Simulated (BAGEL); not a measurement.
# GeH4S (SMILES [SH][GeH3]): HF/3-21G (density fitting with qzvpp-jkfit)

Aim: the vertical singlet–triplet gap of GeH4S at HF/3-21G (density fitting with qzvpp-jkfit), from 2 runs. 

The results are computed with BAGEL 1.2.2.

17 further runs of the same task are left out: 2 that didn't finish, 15 set aside as unsound or not needed.

## Step 1: The molecule

GeH4S has 6 atoms, charge 0, and is taken as a singlet. SMILES: `[SH][GeH3]`. Geometry: relaxed at PBE0-D4/def2-TZVP.

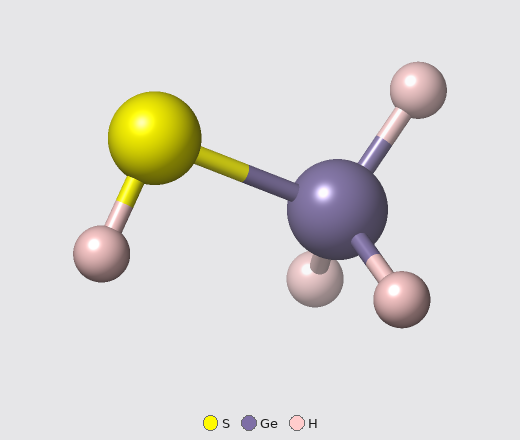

Viewed from a chosen angle; sulfur yellow, germanium purple, hydrogen pink.

## Step 2: The energy at HF/3-21G (density fitting with qzvpp-jkfit)

File job.json:

```json
{ "bagel" : [

{
  "title" : "molecule",
  "basis" : "3-21g",
  "df_basis" : "qzvpp-jkfit",
  "angstrom" : true,
  "geometry" : [
    { "atom" : "S", "xyz" : [    0.843400,   -1.117400,    1.012200 ] },
    { "atom" : "Ge", "xyz" : [   -0.180000,    0.501500,   -0.118600 ] },
    { "atom" : "H", "xyz" : [    0.574500,   -2.069200,    0.103800 ] },
    { "atom" : "H", "xyz" : [   -1.667600,    0.166300,   -0.305900 ] },
    { "atom" : "H", "xyz" : [    0.485600,    0.702400,   -1.488700 ] },
    { "atom" : "H", "xyz" : [   -0.013600,    1.752500,    0.751000 ] }
  ]
},
{ "title" : "hf" },
{ "title" : "print", "file" : "orbitals.molden", "orbitals" : true }

]}
```

The run is started by

```console
BAGEL_NUM_THREADS=1 BAGEL job.json > job.out
```

The program printed:

```text
* using 1 threads per process

  ===============================================================
  ===============================================================

  *** Geometry ***

  { "atom" : "S", "xyz" : [      1.593795,     -2.111580,      1.912781 ] },
  { "atom" : "Ge", "xyz" : [     -0.340151,      0.947698,     -0.224122 ] },
  { "atom" : "H", "xyz" : [      1.085648,     -3.910221,      0.196154 ] },
  { "atom" : "H", "xyz" : [     -3.151307,      0.314261,     -0.578067 ] },
  { "atom" : "H", "xyz" : [      0.917651,      1.327344,     -2.813235 ] },
  { "atom" : "H", "xyz" : [     -0.025700,      3.311745,      1.419184 ] },

  Number of auxiliary basis functions:      466

  Since a DF basis is specified, we compute 2- and 3-index integrals:
    o Being stored without compression. Storage requirement is 0.007 GB

  Number of basis functions:       43
  Number of electrons      :       52

    * METHOD: MOLECULE                             0.16

  *** RHF ***

  === Nuclear Repulsion ===
   176.8637763218

      * DIIS with orbital gradients will be used.

  === RHF iteration (3-21g) ===
      0      -2463.17696261          0.00950028           0.04
      1      -2463.20966362          0.00252248           0.04
      2      -2463.21201903          0.00070978           0.04
      3      -2463.21223871          0.00009409           0.03
      4      -2463.21224596          0.00002886           0.03
      5      -2463.21224668          0.00000608           0.03
      6      -2463.21224671          0.00000072           0.03
      7      -2463.21224671          0.00000015           0.03
      8      -2463.21224671          0.00000004           0.03
      9      -2463.21224671          0.00000001           0.03
     10      -2463.21224671          0.00000000           0.04
    * SCF iteration converged.

    * Permanent dipole moment:
           (    0.507741,    -0.296647,     0.785977) a.u.

    * METHOD: HF                                   0.50

    * METHOD: PRINT                                0.01

  ===============================================================
```

Wall time 0.81 s (1 thread of Arm Neoverse V1, shared host).

## Step 3: The triplet at the same level

File input.json:

```json
{ "bagel" : [

{
  "title" : "molecule",
  "basis" : "3-21g",
  "df_basis" : "qzvpp-jkfit",
  "angstrom" : true,
  "geometry" : [
    { "atom" : "S", "xyz" : [       0.843400,      -1.117400,       1.012200 ] },
    { "atom" : "Ge", "xyz" : [      -0.180000,       0.501500,      -0.118600 ] },
    { "atom" : "H", "xyz" : [       0.574500,      -2.069200,       0.103800 ] },
    { "atom" : "H", "xyz" : [      -1.667600,       0.166300,      -0.305900 ] },
    { "atom" : "H", "xyz" : [       0.485600,       0.702400,      -1.488700 ] },
    { "atom" : "H", "xyz" : [      -0.013600,       1.752500,       0.751000 ] }
  ]
},

{ "title" : "uhf", "nopen" : 2 },

{ "title" : "print", "file" : "orbitals.molden", "orbitals" : true }

]}
```

The run is started by

```console
BAGEL_NUM_THREADS=1 BAGEL input.json > input.out
```

The program printed:

```text
* using 1 threads per process

  ===============================================================
  ===============================================================

  *** Geometry ***

  { "atom" : "S", "xyz" : [      1.593795,     -2.111580,      1.912781 ] },
  { "atom" : "Ge", "xyz" : [     -0.340151,      0.947698,     -0.224122 ] },
  { "atom" : "H", "xyz" : [      1.085648,     -3.910221,      0.196154 ] },
  { "atom" : "H", "xyz" : [     -3.151307,      0.314261,     -0.578067 ] },
  { "atom" : "H", "xyz" : [      0.917651,      1.327344,     -2.813235 ] },
  { "atom" : "H", "xyz" : [     -0.025700,      3.311745,      1.419184 ] },

  Number of auxiliary basis functions:      466

  Since a DF basis is specified, we compute 2- and 3-index integrals:
    o Being stored without compression. Storage requirement is 0.007 GB

  Number of basis functions:       43
  Number of electrons      :       52

    * METHOD: MOLECULE                             0.16

  *** Open-shell HF ***

  === Nuclear Repulsion ===
   176.8637763218

      * DIIS with orbital gradients will be used.

  === UHF iteration (3-21g) ===
      0      -2462.95445972          0.01622042           0.07
      1      -2462.99367720          0.00510629           0.07
      2      -2463.00052550          0.00258698           0.07
      3      -2463.00320610          0.00086304           0.07
      4      -2463.00372219          0.00022156           0.07
      5      -2463.00382926          0.00008917           0.07
      6      -2463.00388728          0.00006291           0.07
      7      -2463.00392493          0.00003614           0.06
      8      -2463.00393557          0.00002340           0.07
      9      -2463.00393894          0.00001349           0.06
     10      -2463.00394056          0.00000724           0.06
     11      -2463.00394087          0.00000393           0.07
     12      -2463.00394094          0.00000200           0.07
     13      -2463.00394095          0.00000080           0.06
     14      -2463.00394095          0.00000023           0.06
     15      -2463.00394095          0.00000010           0.06
     16      -2463.00394095          0.00000005           0.06
     17      -2463.00394095          0.00000003           0.07
     18      -2463.00394095          0.00000001           0.07
    * SCF iteration converged.

    * S^2 (UHF) is 2.0103

    * Permanent dipole moment:
           (   -0.504411,     1.272501,    -0.347298) a.u.

    * METHOD: UHF                                  1.37

    * METHOD: PRINT                                0.01

  ===============================================================
```

Wall time 1.7 s (1 thread of Arm Neoverse V1, shared host).

## Step 4: What came out

At HF/3-21G (density fitting with qzvpp-jkfit):

| quantity | value |
| --- | --- |
| singlet: total energy | -2463.21225 Eh |
| singlet: dipole moment | 2.50 D |
| singlet: HOMO energy | -10.32 eV |
| singlet: LUMO energy | 3.02 eV |
| singlet: HOMO–LUMO gap | 13.34 eV |
| triplet: total energy | -2463.00394 Eh |
| triplet: dipole moment | 3.59 D |
| triplet: ⟨S²⟩ | 2.010 |
| vertical energy of the triplet above the singlet | 5.668 eV |

What this shows: At this shape the triplet lies 5.67 eV (131 kcal/mol) above the singlet.
